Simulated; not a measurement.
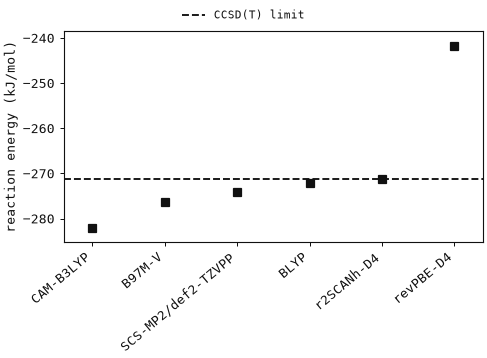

Electronic reaction energy of CH₆AlBOS (OC[BH][AlH][SH]) + CH₄O (CO) → AlH₃SO ([OH][AlH][SH]) + C₂H₇BO (CBCO) (SMILES in brackets) at several levels (functionals in def2-TZVPP unless a basis is named), isolated molecules at PBE0-D4 triple-zeta geometries, minima by their frequencies, no zero-point or thermal terms. The line is frozen-core CCSD(T) at the basis limit (MP2 extrapolated from triple and quadruple zeta, plus CCSD(T) less MP2 in a smaller set). No dispersion term is added to CAM-B3LYP and BLYP. The distance of SCS-MP2/def2-TZVPP to the limit includes basis error. The limit lies 6.2 kJ/mol from CCSD(T)/def2-TZVPP, so the line itself is uncertain by a part of that.

Q: Which level comes closest to the line (CCSD(T) limit), and which misses most?

A: Closest r2SCANh-D4 (−271.2 kJ/mol), against −271.1 kJ/mol; farthest revPBE-D4 (−241.7 kJ/mol).

Q: Give the values.

A:
| level | kJ/mol | less CCSD(T) limit |
| --- | --- | --- |
| CAM-B3LYP | −282.0 | −10.9 |
| B97M-V | −276.3 | −5.2 |
| SCS-MP2/def2-TZVPP | −274.0 | −2.9 |
| BLYP | −272.0 | −0.9 |
| r2SCANh-D4 | −271.2 | −0.1 |
| revPBE-D4 | −241.7 | 29.4 |
| CCSD(T) limit | −271.1 | 0.0 |

Caveats: one conformer of each flexible molecule.
